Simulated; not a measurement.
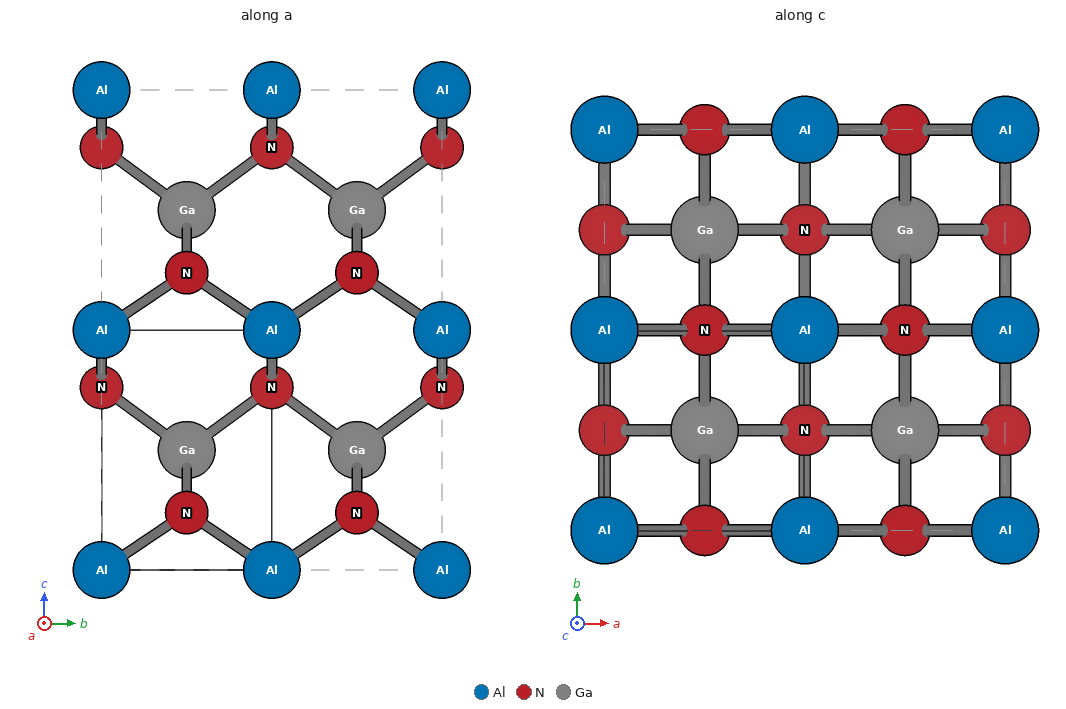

An orthographic ball-and-stick view of the structure, along the a axis and along the c axis. The solid box is one conventional unit cell, and 2×2×2 cells are shown.

AlGaN2, space group P-4m2 (No. 115), a = 3.14 Å, b = 3.14 Å, c = 4.42 Å, α = 90.00°, β = 90.00°, γ = 90.00°.

Results below were computed with an electronic-structure code, difference of finished runs, DFT, PBE0, plane waves, PAW; the settings were a 420 eV plane-wave basis.

**Metal or not?**

An insulator at this level, with a gap of 4.87 eV.

The initial geometry was a structure type filled with these elements by a generator (whether the compound takes this form wasn't checked). Earlier steps of the study may have refined or changed the cell and positions. An electronic-structure calculation with the program was run on it.
